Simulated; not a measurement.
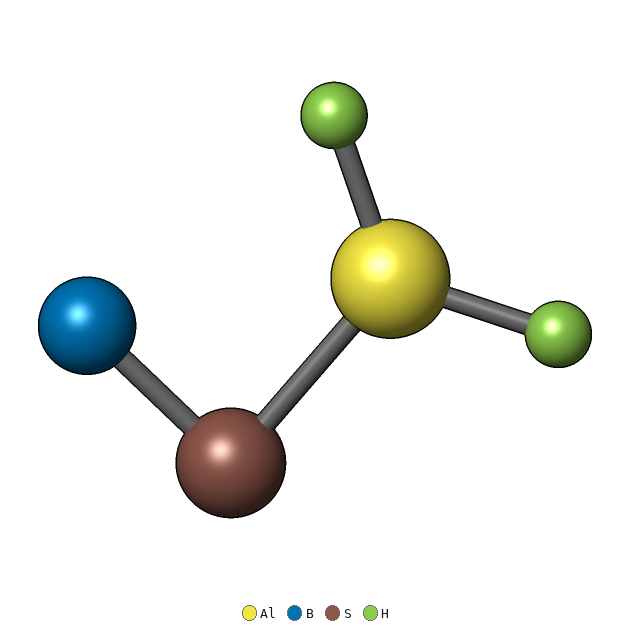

Computed geometry: PBE0-D4/def2-TZVP optimisation. No frequency run is at hand to confirm it as a minimum. Properties computed with RKS PBE0-D4/def2-TZVPP.

Computed properties:

The species is AlBH2S.
- HOMO energy (Kohn–Sham orbital): −6.47 eV
- LUMO energy (Kohn–Sham orbital): −2.01 eV
- HOMO–LUMO gap: 4.46 eV

The PBE0-D4/def2-TZVPP run behind this (5 atoms in its input) took 1.6 s of wall time on 2 threads of Arm Neoverse V1. The host was shared, so the time is rough. The program was a development build.
